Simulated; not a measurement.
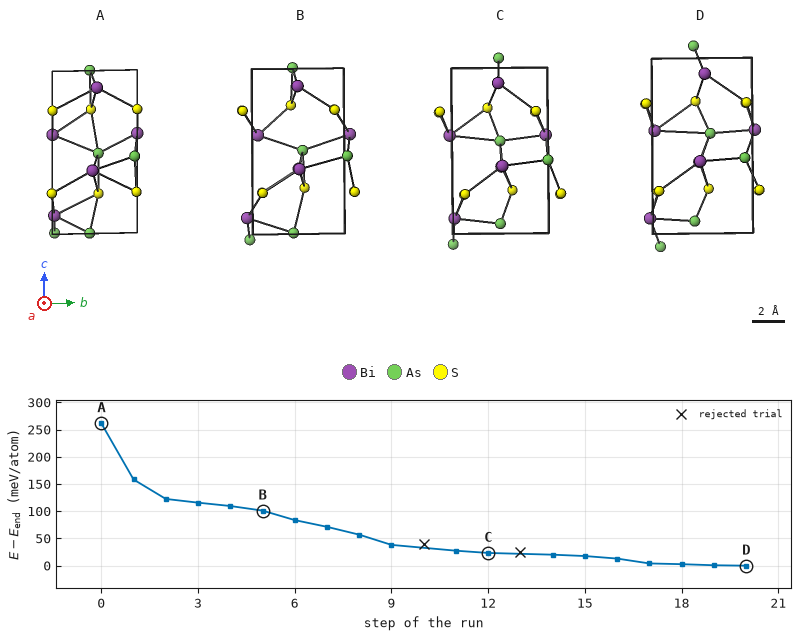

Frames of a relaxation of solid BiAsS (a generated structure, set up in P1) (coarse preliminary run), marked on the history of the run. Style: ball-and-stick. Shown: the cell of the calculation, along the a axis.

Method: DFT PBE, scalar-relativistic, plane waves, PAW. Set-up: plane-wave cutoff 420 eV; k-point mesh 4 × 4 × 2; occupations gaussian; smearing width 0.2 eV; no spin polarisation; cell and atoms relaxed; force threshold 0.025 eV/Å; at most 60 steps.

**What happens along the run?**

The run was cut off at its time limit before the relaxation converged, so the last structure is only a point on the way. Over 18 accepted moves (20 points after the start) the energy falls by 262 meV per atom. Largest force component: 2.9 eV/Å at the start, 0.017 eV/Å at the end. The pressure goes from 4.53 to 0.06 GPa. The line search rejected the trial steps at points 10, 13 of the run, counted from 0. The largest move relative to the cell is that of an As atom, 0.97 Å along [−2 2 −3]. Largest moves by element: As 0.97 Å, S 0.45 Å, Bi 0.43 Å. The drawn cell changes as follows: a 5.490 → 4.608 Å (−16.1 %), b 5.403 → 6.390 Å (+18.3 %), c 10.379 → 11.168 Å (+7.6 %), α 88.9° → 89.8°, β 91.1° → 90.1°, γ 91.9° → 90.2°; the volume changes by +6.9 %. Among the contacts that change: Bi–S 3.112 → 4.190 Å, As–S 2.488 → 3.526 Å, Bi–S 3.167 → 4.190 Å, Bi–S 3.190 → 4.185 Å. Among the angles between lasting bonds that change: Bi–As–S 70.0° → 109.6°, Bi–As–S 73.5° → 109.8°, As–Bi–As 135.2° → 100.5°. The space group stays P1 (No. 1). From step 0 to 5: an S atom moves most (0.71 Å), volume +9.2 %, energy −161 meV per atom. From step 5 to 12: As atoms move most (0.64 Å), volume −2.8 %, energy −77.9 meV per atom. From step 12 to 20: As atoms move most (0.52 Å), volume +0.8 %, energy −23.4 meV per atom.

| step | E − E(0), meV/atom | largest force component, eV/Å | pressure, GPa | volume, Å³/atom | note |
| --- | --- | --- | --- | --- | --- |
| 0 | 0.00 | 2.8969 | 4.53 | 25.630 |  |
| 1 | -103.36 | 0.7391 | 0.06 | 26.804 |  |
| 2 | -139.09 | 0.2053 | 0.80 | 27.029 |  |
| 3 | -145.95 | 0.2056 | 0.03 | 27.838 |  |
| 4 | -152.10 | 0.1866 | -0.35 | 27.987 |  |
| 5 | -160.53 | 0.2707 | -0.32 | 27.977 |  |
| 6 | -178.00 | 0.3653 | -0.14 | 27.292 |  |
| 7 | -190.39 | 0.3184 | 0.18 | 26.728 |  |
| 8 | -204.79 | 0.4983 | 0.85 | 26.482 |  |
| 9 | -223.56 | 0.3241 | 1.12 | 26.726 |  |
| 10 | -221.27 | 0.8440 | -1.32 | 28.071 | rejected |
| 11 | -234.26 | 0.1766 | 0.30 | 26.978 |  |
| 12 | -238.39 | 0.2425 | 0.16 | 27.180 |  |
| 13 | -235.76 | 0.6110 | -0.73 | 27.493 | rejected |
| 14 | -241.57 | 0.1310 | 0.13 | 27.225 |  |
| 15 | -244.06 | 0.0612 | -0.04 | 27.313 |  |
| 16 | -248.73 | 0.1248 | 0.03 | 27.321 |  |
| 17 | -257.67 | 0.1700 | -0.11 | 27.348 |  |
| 18 | -259.02 | 0.1071 | -0.48 | 27.978 |  |
| 19 | -261.01 | 0.1523 | 0.26 | 27.237 |  |
| 20 | -261.79 | 0.0171 | 0.06 | 27.402 |  |

Timing: the PBE cell relaxation behind this (12 atoms in its input) was stopped at its time limit after 6.1 min of wall time on one thread of AMD EPYC 9R45 (Zen 5), with a peak memory of 0.81 GiB. The command was `dft run input.yaml --threads 1 --pin off --max-ram 2560MiB --backend cpu --events-out ev --progress --plain --runs-dir out`. The host was shared with other jobs. The program was a development build.
